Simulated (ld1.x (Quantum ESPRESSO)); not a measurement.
# Pseudopotential generation for bromine: RRKJ, PBE

Do these settings give a usable potential? It is generated, then checked for transferability, scattering, ghosts and hardness.

Method: ld1.x (Quantum ESPRESSO) 7.5, PBE, scalar-relativistic.

### 1 Starting point

Typed settings, in words:

```
element                 : bromine (Br, Z = 35)
type                    : norm-conserving RRKJ (Kleinman–Bylander form)
frozen core             : [Ar] 3d10
valence charge          : 7
reference configuration : 4s2 4p5
partial waves           : 4s (bound): rc 1.25 bohr; 4p (bound): rc 1.50 bohr; 4d channel at 0.35 Ry: rc 1.25 bohr
local potential         : the d channel
core correction         : not asked for
```

The nodes and maxima of the atom's own shells, from an earlier all-electron run, set the scale for the radii.

All-electron outer shells of the reference configuration (PBE, scalar-relativistic, ld1.x):

```json
{"shell": "3p", "level (eV)": "-173.49", "outermost node (bohr)": "0.21", "outermost maximum (bohr)": "0.48"}
{"shell": "3d", "level (eV)": "-66.72", "outermost node (bohr)": "–", "outermost maximum (bohr)": "0.43"}
{"shell": "4s", "level (eV)": "-20.13", "outermost node (bohr)": "0.67", "outermost maximum (bohr)": "1.41"}
{"shell": "4p", "level (eV)": "-7.86", "outermost node (bohr)": "0.70", "outermost maximum (bohr)": "1.66"}
```

### 2 Generation

Input file Br.in:

```
 &input
   title='Br', zed=35., rel=1, dft='PBE', iswitch=3,
   config='[Ar] 3d10 4s2 4p5 4d-2',
   nld=3, rlderiv=1.65, eminld=-3.0, emaxld=5.0, deld=0.02
 /
 &inputp
   pseudotype=2, tm=.false., lloc=2,
   nlcc=.false.,
   file_pseudopw='Br.UPF', file_wfcaegen='ae.wfc', file_wfcncgen='nc.wfc', file_beta='beta', file_chi='chi'
 /
3
4S  1  0   2.00   0.00  1.25  1.25  0.0
4P  2  1   5.00   0.00  1.50  1.50  0.0
4D  3  2  -2.00   0.35  1.25  1.25  0.0
 &test
   configts(1)='4s2 4p5'
 /
```

Launch:

```console
ld1.x < Br.in > Br.out
```

The output, Br.out (without the banner and most projector matrices):

```text
     Program LD1 v.7.5
     --------------------------- All-electron run ----------------------------

     Br
     scalar relativistic calculation

     atomic number is 35.00
     dft =PBE   lsd =0 sic =0 latt =0  beta=0.20 tr2=1.0E-14
     Exchange-correlation= PBE
                           (   1   4   3   4   0   0   0)
     mesh =1213 r(mesh) =  98.95369 a.u. xmin = -7.00 dx = 0.01250
     1 Ry =  13.60569312 eV, c = 137.03599908

     n l     nl                  e(Ry)          e(Ha)          e(eV)
     1 0     1S 1( 2.00)      -978.8645      -489.4322    -13318.1300
     2 0     2S 1( 2.00)      -127.3806       -63.6903     -1733.1013
     2 1     2P 1( 6.00)      -112.3470       -56.1735     -1528.5587
     3 0     3S 1( 2.00)       -17.4982        -8.7491      -238.0753
     3 1     3P 1( 6.00)       -12.7514        -6.3757      -173.4923
     3 2     3D 1(10.00)        -4.9037        -2.4519       -66.7184
     4 0     4S 1( 2.00)        -1.4798        -0.7399       -20.1342
     4 1     4P 1( 5.00)        -0.5777        -0.2888        -7.8596

     final scf error:  9.2E-15 reached in  38 iterations

     Etot =   -5212.829535 Ry,   -2606.414768 Ha,  -70924.158959 eV

     Ekin =    5325.613312 Ry,    2662.806656 Ha,   72458.660419 eV
     Encl =  -12569.667307 Ry,   -6284.833654 Ha, -171019.036043 eV
     Eh   =    2215.406330 Ry,    1107.703165 Ha,   30142.138670 eV
     Exc  =    -184.181870 Ry,     -92.090935 Ha,   -2505.922004 eV

     normalization and overlap integrals

     s(1S/1S) =  1.000000  <r> =   0.0427  <r2> =    0.0025  r(max) =   0.0279
     s(2S/2S) =  1.000000  <r> =   0.1895  <r2> =    0.0424  r(max) =   0.1584
     s(2P/2P) =  1.000000  <r> =   0.1654  <r2> =    0.0335  r(max) =   0.1280
     s(3S/3S) =  1.000000  <r> =   0.5514  <r2> =    0.3498  r(max) =   0.4817
     s(3P/3P) =  1.000000  <r> =   0.5641  <r2> =    0.3728  r(max) =   0.4817
     s(3D/3D) =  1.000000  <r> =   0.5904  <r2> =    0.4326  r(max) =   0.4305
     s(4S/4S) =  1.000000  <r> =   1.6749  <r2> =    3.2214  r(max) =   1.4115
     s(4P/4P) =  1.000000  <r> =   2.1055  <r2> =    5.2358  r(max) =   1.6606

     ------------------------ End of All-electron run ------------------------

     --------------------- Generating NC pseudopotential ---------------------

      Generating local pot.: lloc=2, matching radius rcloc =   1.2500

      Wfc   4S  rcut= 1.246  Estimated cut-off energy=       77.91 Ry
      This function has    0 nodes for 0 < r <    1.246

      Wfc   4P  rcut= 1.484  Estimated cut-off energy=       78.05 Ry
      This function has    0 nodes for 0 < r <    1.484

     ------------------- End of pseudopotential generation -------------------

     [... the all-electron block is printed once more ...]


     Computing logarithmic derivative in   1.65024
     Computing logarithmic derivative in   1.65024
     Computing the partial wave expansion
     R is outside the sphere for l=    0 j= 0.00
     R is outside the sphere for l=    1 j= 0.00
       no projector for channel:   2

     ---------------------- Testing the pseudopotential ----------------------

     Br
     scalar relativistic calculation

     atomic number is 35.00   valence charge is  7.00
     dft =PBE   lsd =0 sic =0 latt =0  beta=0.20 tr2=1.0E-14
     mesh =1213 r(mesh) =  98.95369 xmin = -7.00 dx = 0.01250

     n l     nl             e AE (Ry)        e PS (Ry)    De AE-PS (Ry)
     1 0     4S   1( 2.00)       -1.47984       -1.47985        0.00001
     2 1     4P   1( 5.00)       -0.57767       -0.57767        0.00000

     eps = 2.4E-15  iter =  6

     Etot =   -5212.829535 Ry,   -2606.414768 Ha,  -70924.158959 eV
     Etotps =   -26.736076 Ry,     -13.368038 Ha,    -363.762848 eV

     Ekin =       8.630810 Ry,       4.315405 Ha,     117.428148 eV
     Encl =     -47.981311 Ry,     -23.990656 Ha,    -652.818995 eV
     Ehrt =      22.369194 Ry,      11.184597 Ha,     304.348395 eV
     Ecxc =      -5.044183 Ry,      -2.522092 Ha,     -68.629612 eV
     Epseu=      -4.710586 Ry,      -2.355293 Ha,     -64.090785 eV

     ---------------------- End of pseudopotential test ----------------------
```

Wall time 2.3 s (1 thread of Intel Xeon 6975P-C, shared host). This counts the later configuration tests of the new file too.

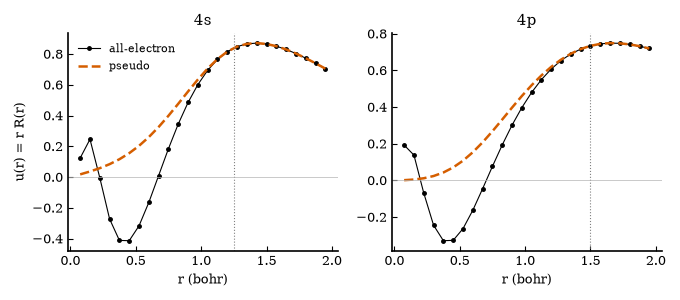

All-electron and pseudo partial waves (4s, 4p), with the matching radii dotted. The curves join 26 sampled radii, too few to resolve the innermost nodes.

### 3 Transferability test

Input file Br.test.in:

```
 &input
   title='Br', zed=35., rel=1, dft='PBE', iswitch=2,
   config='[Ar] 3d10 4s2 4p5 4d-2'
 /
 &test
   file_pseudo='Br.UPF', nconf=8,
   configts(1)='4s2 4p5',
   configts(2)='4s2 4p4',
   configts(3)='4s2 4p3',
   configts(4)='4s2 4p2',
   configts(5)='4s2 4p4.5',
   configts(6)='4s2 4p5.3',
   configts(7)='4s1 4p6',
   configts(8)='4s1 4p5'
 /
```

Launch:

```console
ld1.x < Br.test.in > Br.test.out
```

Br.test.out, the pseudopotential blocks, each with the warnings that came before it:

```text
     ---------------------- Testing the pseudopotential ----------------------

     Br
     scalar relativistic calculation

     atomic number is 35.00   valence charge is  7.00
     dft =PBE   lsd =0 sic =0 latt =0  beta=0.20 tr2=1.0E-14
     mesh =1213 r(mesh) =  98.95369 xmin = -7.00 dx = 0.01250

     n l     nl             e AE (Ry)        e PS (Ry)    De AE-PS (Ry)
     1 0     4S   1( 2.00)       -1.47984       -1.47985        0.00001
     2 1     4P   1( 5.00)       -0.57767       -0.57767        0.00000

     eps = 2.1E-15  iter = 27

     Etot =   -5212.829535 Ry,   -2606.414768 Ha,  -70924.158959 eV
     Etotps =   -26.736076 Ry,     -13.368038 Ha,    -363.762846 eV

     Ekin =       8.630810 Ry,       4.315405 Ha,     117.428149 eV
     Encl =     -47.981311 Ry,     -23.990656 Ha,    -652.818994 eV
     Ehrt =      22.369194 Ry,      11.184597 Ha,     304.348394 eV
     Ecxc =      -5.044183 Ry,      -2.522092 Ha,     -68.629611 eV
     Epseu=      -4.710586 Ry,      -2.355293 Ha,     -64.090785 eV

     ---------------------- End of pseudopotential test ----------------------

     ---------------------- Testing the pseudopotential ----------------------

     Br
     [...]
     n l     nl             e AE (Ry)        e PS (Ry)    De AE-PS (Ry)
     1 0     4S   1( 2.00)       -2.23398       -2.23382       -0.00016
     2 1     4P   1( 4.00)       -1.28406       -1.28408        0.00002

     eps = 7.1E-15  iter = 48

     Etot =   -5211.906836 Ry,   -2605.953418 Ha,  -70911.604995 eV
     Etotps =   -25.813208 Ry,     -12.906604 Ha,    -351.206590 eV
     dEtot_ae =       0.922699 Ry
     dEtot_ps =       0.922868 Ry,   Delta E=      -0.000169 Ry

     [...]
     ---------------------- End of pseudopotential test ----------------------

     BEWARE! Errors in PS-KS equations
     Warning: n=1, l=0 expected 0 nodes, found 1
     Warning: n=2, l=1 expected 0 nodes, found 2
     ---------------------- Testing the pseudopotential ----------------------

     Br
     [...]
     n l     nl             e AE (Ry)        e PS (Ry)    De AE-PS (Ry)
     1 0     4S   1( 2.00)       -3.07502       -3.07502        0.00000
     2 1     4P   1( 3.00)       -2.07453       -2.46509        0.39057  !

     eps = 3.4E-26  iter =  6

     Etot =   -5210.233974 Ry,   -2605.116987 Ha,  -70888.844544 eV
     Etotps =   -13.545333 Ry,      -6.772667 Ha,    -184.293644 eV
     dEtot_ae =       2.595562 Ry
     dEtot_ps =      13.190743 Ry,   Delta E=     -10.595181 Ry

     [...]
     ---------------------- End of pseudopotential test ----------------------

     BEWARE! Errors in PS-KS equations
     ---------------------- Testing the pseudopotential ----------------------

     Br
     [...]
     n l     nl             e AE (Ry)        e PS (Ry)    De AE-PS (Ry)
     1 0     4S   1( 2.00)       -3.98388       -3.98388        0.00000
     2 1     4P   1( 2.00)       -2.93163       -3.33041        0.39878  !

     eps = 3.4E-26  iter =  6

     Etot =   -5207.736308 Ry,   -2603.868154 Ha,  -70854.862071 eV
     Etotps =   -14.628584 Ry,      -7.314292 Ha,    -199.032022 eV
     dEtot_ae =       5.093227 Ry
     dEtot_ps =      12.107492 Ry,   Delta E=      -7.014265 Ry

     [...]
     ---------------------- End of pseudopotential test ----------------------

     ---------------------- Testing the pseudopotential ----------------------

     Br
     [...]
     n l     nl             e AE (Ry)        e PS (Ry)    De AE-PS (Ry)
     1 0     4S   1( 2.00)       -1.84438       -1.84431       -0.00007
     2 1     4P   1( 4.50)       -0.91887       -0.91887        0.00001

     eps = 8.3E-15  iter = 47

     Etot =   -5212.456550 Ry,   -2606.228275 Ha,  -70919.084238 eV
     Etotps =   -26.363024 Ry,     -13.181512 Ha,    -358.687211 eV
     dEtot_ae =       0.372985 Ry
     dEtot_ps =       0.373052 Ry,   Delta E=      -0.000067 Ry

     [...]
     ---------------------- End of pseudopotential test ----------------------

     ---------------------- Testing the pseudopotential ----------------------

     Br
     [...]
     n l     nl             e AE (Ry)        e PS (Ry)    De AE-PS (Ry)
     1 0     4S   1( 2.00)       -1.27532       -1.27539        0.00007
     2 1     4P   1( 5.30)       -0.38640       -0.38641        0.00001

     eps = 8.1E-15  iter = 32

     Etot =   -5212.973845 Ry,   -2606.486922 Ha,  -70926.122387 eV
     Etotps =   -26.880413 Ry,     -13.440206 Ha,    -365.726645 eV
     dEtot_ae =      -0.144309 Ry
     dEtot_ps =      -0.144337 Ry,   Delta E=       0.000027 Ry

     [...]
     ---------------------- End of pseudopotential test ----------------------

     ---------------------- Testing the pseudopotential ----------------------

     Br
     [...]
     n l     nl             e AE (Ry)        e PS (Ry)    De AE-PS (Ry)
     1 0     4S   1( 1.00)       -1.53798       -1.53790       -0.00007
     2 1     4P   1( 6.00)       -0.62168       -0.62150       -0.00017

     eps = 7.3E-15  iter = 33

     Etot =   -5211.920279 Ry,   -2605.960139 Ha,  -70911.787892 eV
     Etotps =   -25.826710 Ry,     -12.913355 Ha,    -351.390291 eV
     dEtot_ae =       0.909257 Ry
     dEtot_ps =       0.909366 Ry,   Delta E=      -0.000109 Ry

     [...]
     ---------------------- End of pseudopotential test ----------------------

     ---------------------- Testing the pseudopotential ----------------------

     Br
     [...]
     n l     nl             e AE (Ry)        e PS (Ry)    De AE-PS (Ry)
     1 0     4S   1( 1.00)       -2.29409       -2.29364       -0.00045
     2 1     4P   1( 5.00)       -1.33246       -1.33218       -0.00027

     eps = 7.0E-15  iter = 58

     Etot =   -5210.951055 Ry,   -2605.475528 Ha,  -70898.600937 eV
     Etotps =   -24.857560 Ry,     -12.428780 Ha,    -338.204335 eV
     dEtot_ae =       1.878480 Ry
     dEtot_ps =       1.878516 Ry,   Delta E=      -0.000036 Ry

     [...]
     ---------------------- End of pseudopotential test ----------------------
```

2 tests gave no usable energy difference (4s2 4p3; 4s2 4p2).

The tests as a table, with energies relative to 4s2 4p5.

| valence configuration | charge | ΔE all-electron (eV) | error AE − PS (meV) |
| --- | --- | --- | --- |
| 4s2 4p4 | +1 | 12.554 | -2.3 |
| 4s2 4p4.5 | +0.5 | 5.075 | -0.9 |
| 4s2 4p5.3 | -0.3 | -1.963 | +0.4 |
| 4s1 4p6 | 0 | 12.371 | -1.5 |
| 4s1 4p5 | +1 | 25.558 | -0.5 |

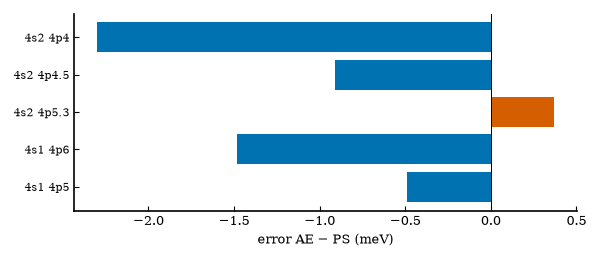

Error of the potential in each test configuration.

### 4 Logarithmic derivatives

Taken from the files of the generation run. The phase is arctan(r·u′/u) with u = r·R, unwrapped, with energies in Ry. A pole is an energy at which the radial function vanishes at the test radius. The pseudo phase is shifted by a multiple of π to meet the all-electron one at the reference energy. Levels narrower than the energy grid can be missing from the poles. The last column is the largest difference on the grid between −1 and +1 Ry.

```tsv
channel	radius (bohr)	reference (Ry)	poles AE	poles PS	window around the reference with phases within 0.05 rad (Ry)	largest difference near zero (rad)
s	1.65	-1.48	2.98	0.18, 3.60	below -0.2	3.072
p	1.65	-0.58	none	4.77	the whole range	0.005
d	1.65	0.35	none	2.19	below 1.1	0.012
```

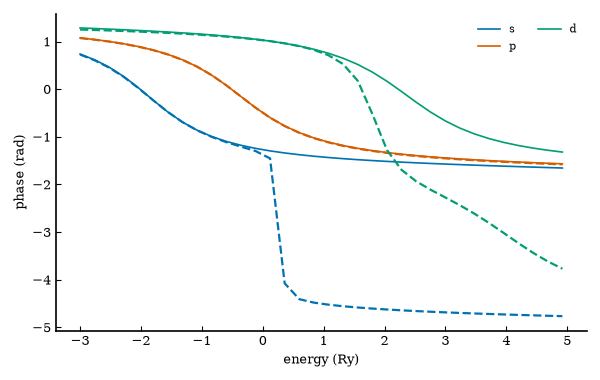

All-electron (solid) and pseudo (dashed) phases against energy.

### 5 Plane-wave convergence, by spherical Bessel functions

This step uses the generator's waves and projectors in a separate script. Basis: spherical Bessel functions vanishing at 20 bohr, q² up to the cutoff; potential fixed at the reference.

All-electron valence levels (Ry): 4s -1.4798, 4p -0.5777. The lowest levels of each channel (Ry) by cutoff; the last column sums, over occupied levels, occupation times the distance from the level at 400 Ry. A positive value at high cutoff is not a bound level.

```csv
cutoff (Ry),s #1,s #2,p #1,p #2,d #1,f #1,Σ f·Δε (mRy)
8,-8.8353,-0.9939,-0.5875,0.0306,0.0708,0.1178,1020.7
12,-19.2533,-1.3490,-0.5969,0.0302,0.0708,0.1178,357.8
15,-26.6498,-1.4218,-0.5971,0.0302,0.0708,0.1178,213.2
21,-48.8773,-1.4723,-0.5972,0.0302,0.0708,0.1178,112.7
30,-70.1762,-1.4741,-0.6148,0.0284,0.0708,0.1178,197.4
35,-79.7904,-1.4751,-2.9981,-0.5614,0.0708,0.1178,91.4
45,-89.3590,-1.4780,-12.6249,-0.5765,0.0708,0.1178,9.6
55,-93.0018,-1.4795,-20.4373,-0.5775,0.0708,0.1178,1.9
60,-93.5670,-1.4797,-23.7662,-0.5776,0.0708,0.1178,0.9
80,-94.1722,-1.4798,-32.0110,-0.5777,0.0707,0.1178,0.3
400,-94.6408,-1.4799,-37.3824,-0.5777,0.0706,0.1178,0.0
```

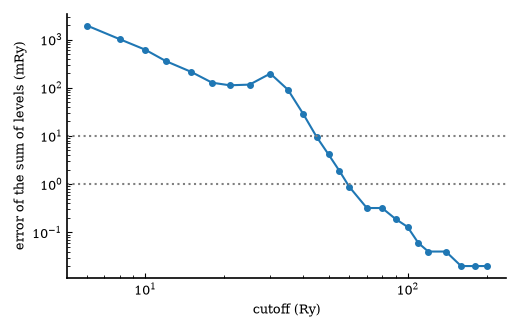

Occupation-weighted error of the valence levels against the cutoff; the dotted lines mark 10 and 1 mRy.

The sum stays within 10 mRy from 45 Ry and within 1 mRy from 60 Ry. The sum leaves out empty levels, which can need more. Ghost test: ghost states, bound below the all-electron valence or empty levels of the same l: s at -1287.7 eV, p at -508.6 eV.

### 6 Summary of results

| quantity | value |
| --- | --- |
| cutoffs for 10 and 1 mRy, occupied levels | 45 Ry and 60 Ry |
| bound ghosts | s at -1287.65 eV, p at -508.61 eV |
| largest test error (AE − PS) | -2.3 meV, for 4s2 4p4 (2 tests unsolved) |
| largest phase difference near zero energy, channels read | 3.072 rad |

**Reading.** A bound ghost (s, p) makes it unfit for use: electrons can fall into a state that the atom doesn't have. By total energies transferability is very good where solved: the largest error is 2.3 meV on 12.6 eV, for 4s2 4p4. Atomic tests can pass in spite of a ghost, since they solve only for the levels asked. Of the tests 2 gave no usable energy difference, which is a warning in itself. It counts as of middling hardness, with 45 Ry needed at the looser tolerance. Near zero energy the largest phase difference among the channels read is 3.07 rad, in the s channel. A step near π is an extra or missing state, not a misfit of shape. The pseudo curves have a pole with no partner nearby in the atom's: s at 0.18 Ry. At positive energy that is a spurious or a displaced resonance. These are tests on the free atom; a crystal test is still owed.
